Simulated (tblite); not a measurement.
**Run report: C6H15PSi, frequency calculation**

- system: C6H15PSi
- method: GFN2-xTB harmonic vibrations, gas phase (tblite 0.8.0)

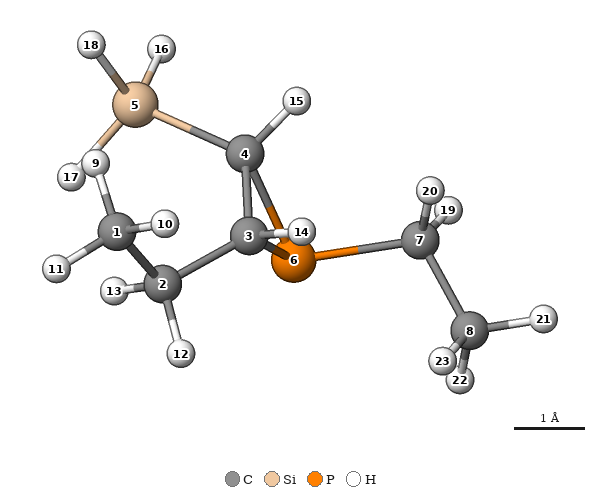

**Figure 1.** The structure as given in the input (ball-and-stick view, seen at a tilt; atoms are numbered from 1 in the order of the input). Bond lengths as drawn: C–C 1.51 to 1.53 Å, C–H 1.09 Å, C–P 1.85 to 1.88 Å, C–Si 1.89 Å and H–Si 1.46 to 1.47 Å.

## The input
```
{"job": {"kind": "ir", "xc": "GFN2-xTB", "basis": "xTB"}, "charge": 0, "multiplicity": 1}
C     -2.729068    -0.927221     0.371796
C     -1.556079    -0.823552    -0.598548
C     -0.300834    -0.354440     0.098168
C     -0.070076     1.101232     0.413840
Si    -1.237592     2.501617    -0.070716
P      1.056967     0.410093    -0.896538
C      2.535719    -0.076376     0.150691
C      3.171470    -1.363299    -0.362125
H     -2.961777     0.048412     0.791436
H     -2.488504    -1.605254     1.188713
H     -3.611883    -1.304697    -0.139201
H     -1.367247    -1.805188    -1.042785
H     -1.806908    -0.136400    -1.408085
H      0.028626    -1.050052     0.869342
H      0.429387     1.276705     1.364486
H     -0.470294     3.747827    -0.013382
H     -1.774428     2.322497    -1.418215
H     -2.335454     2.565649     0.902133
H      3.259178     0.742307     0.089308
H      2.235404    -0.186363     1.195957
H      4.049873    -1.618754     0.228545
H      3.474942    -1.249063    -1.401128
H      2.463825    -2.188697    -0.303614
```

The first line tells a small driver script what to run in tblite; the rest is the geometry in Å.

Run as:
```bash
OMP_NUM_THREADS=1 python <driver script> task.json out
```

## What the program printed
```
mode    cm-1     km/mol
  1      34.5      0.12
  2      44.3      0.01
  3     106.8      0.42
  4     123.4      0.19
  5     136.7      0.56
  6     151.7      0.52
  7     178.5      0.11
  8     208.4      0.11
  9     235.5      0.87
 10     275.8      0.47
 11     298.7      0.02
 12     330.3      0.39
 13     444.3      5.36
 14     517.4     33.72
 15     563.7     55.01
 16     666.0      7.75
 17     679.4     48.43
 18     699.6     31.46
 19     739.5      2.33
 20     774.0    109.38
 21     781.0    114.53
 22     792.8    169.08
 23     802.3    440.26
 24     828.2     13.24
 25     920.0     14.66
 26     938.8     19.13
 27     980.8      6.44
 28    1000.6      7.03
 29    1014.1      0.29
 30    1047.0      7.20
 31    1067.1      3.11
 32    1080.5      1.65
 33    1091.0      5.64
 34    1196.8      7.86
 35    1228.0      5.77
 36    1231.0     11.09
 37    1244.1      8.05
 38    1258.1     10.12
 39    1308.6      9.81
 40    1350.0      5.19
 41    1409.4      1.50
 42    1409.8      3.27
 43    1450.2      0.36
 44    1485.8      1.24
 45    1497.1      3.05
 46    1500.0      2.39
 47    1500.4      1.62
 48    1502.4      1.39
 49    2219.3    352.91
 50    2254.3    309.00
 51    2276.1    234.84
 52    2936.2     19.89
 53    2945.7     13.69
 54    2951.7     10.41
 55    2957.4     48.26
 56    2972.4     26.56
 57    2990.8     26.37
 58    3012.8     54.89
 59    3019.5     29.53
 60    3025.7     49.22
 61    3028.8     16.70
 62    3033.5     45.08
 63    3042.8     28.36
```

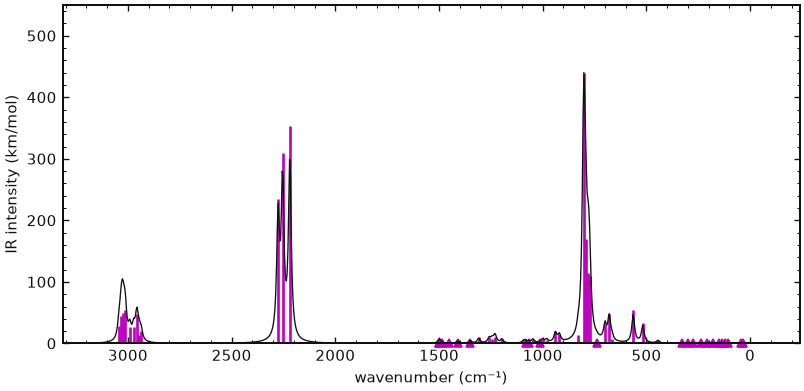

**Figure 2.** Harmonic infrared spectrum, unscaled: sticks (degenerate modes added up, dark ones marked on the axis) with a Lorentzian envelope of 16 cm⁻¹ full width, scaled to the tallest stick. 63 modes from 34 to 3043 cm⁻¹, none imaginary. The strongest line is at 802 cm⁻¹ (440 km/mol).

## Key numbers

- outcome: converged
- total energy: −672.5473 eV
- zero-point energy: 118.3570 kcal/mol
- hardware: 1 CPU thread, shared host
- wall time: 1.1 s
- peak memory: 0.18 GiB

Hardware: one thread of Arm Neoverse V1. The machine was shared with other jobs.
